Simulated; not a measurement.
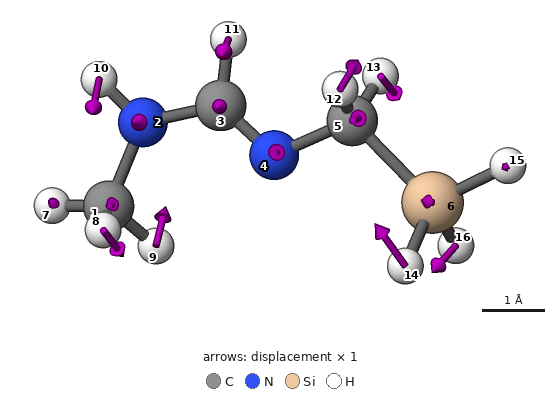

This is a relaxation of C3H10N2Si. The starting structure is drawn; purple arrows show the displacements, at their true length. The two geometries are superimposed by the best rigid fit.

The picture is a ball-and-stick view, seen from a free direction.

The run was meant to prepare an end point of a later path (hydrogen shift) calculation, from a guessed geometry; whether the relaxed structure still is that end point isn't judged here.

Level of theory: RKS PBE/STO-3G. Set-up: no spin polarisation; force threshold 0.02 eV/Å; at most 50 steps.

Which element moves most?

Hydrogen: up to 1.23 Å, against 0.55 Å for carbon.

What did the optimiser do to the structure, and how much energy did it gain?

After 27 accepted moves (30 points after the start) the energy has fallen by 33.1 kcal/mol. Largest force component: 11 eV/Å at the start, 0.0086 eV/Å at the end. The line search rejected the trial steps at points 3, 10, 18 of the run, counted from 0. The forces were under the threshold at step 26 (counted from 0), but the run went on from there. H10 moves most after the best rigid fit: 1.23 Å. By element the largest moves are H 1.23 Å, C 0.55 Å, N 0.44 Å, Si 0.26 Å. Among the contacts that change: C3–N4 1.193 → 1.331 Å, Si6–H16 1.513 → 1.454 Å, C1–H7 1.051 → 1.110 Å, C5–H12 1.058 → 1.114 Å. Among the angles between lasting bonds that change: C1–N2–C3 123.5° → 116.2°, N2–C1–H8 107.1° → 113.1°, C3–N2–H10 117.6° → 111.6°. Among other motions, groups turn about N4–C5 by about 60°. Cost: 53 s on 1 thread of AMD EPYC 9R45 96-Core Processor (Zen 5), on a shared host, peak memory 0.14 GiB.

Limits of the set-up: STO-3G is a minimal basis, so the numbers are rough.
